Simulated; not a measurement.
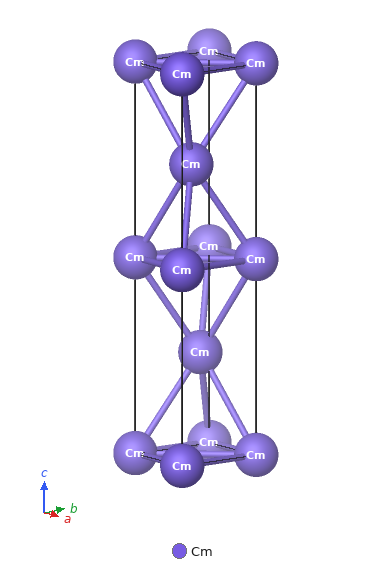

We look at a ball-and-stick model of the crystal slightly off an axis. The lines enclose the conventional unit cell; boundary atoms appear with their images.

Cell dimensions are a = 3.627 Å, b = 3.627 Å, c = 11.728 Å, α = 90.00°, β = 90.00°, γ = 120.00°.

Determine the atoms per cell.

Answer. 4 (curium), counting shared atoms by their share.

Identify the space group.

Answer. P6_3/mmc (No. 194), with Cm on 2a and Cm on 2c.

In how many dimensions do the bonds extend?

Answer. The bonds build a three-dimensional framework.

The model was built from a structure type known for this element. Earlier steps of the study may have refined or changed the cell and positions. The program was used for an electronic-structure calculation on it.

Timing: a run of the r2SCAN single point behind this (4 atoms in its input) needed 13 s of wall time on 16 threads of Intel Xeon 6975P-C (Granite Rapids), with a peak memory of 2.6 GiB. The host was shared, and the program was a development build.
